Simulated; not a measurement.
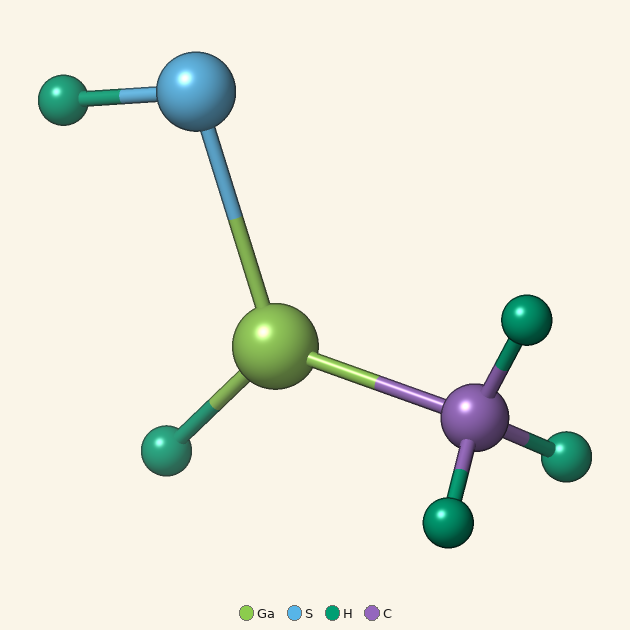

The geometry was computed by an optimisation with PBE0-D4/def2-TZVP.

What does the picture show?

Formula CH5GaS. The point group is Cs. Coordination: 1 Ga trigonal planar; 1 S bent; 1 C tetrahedral.

Cost: the PBE0-D4/def2-TZVP run behind this (8 atoms in its input) took 83 s (wall time) on 4 threads of Arm Neoverse V1. The host was shared with other jobs. The program was a development build.
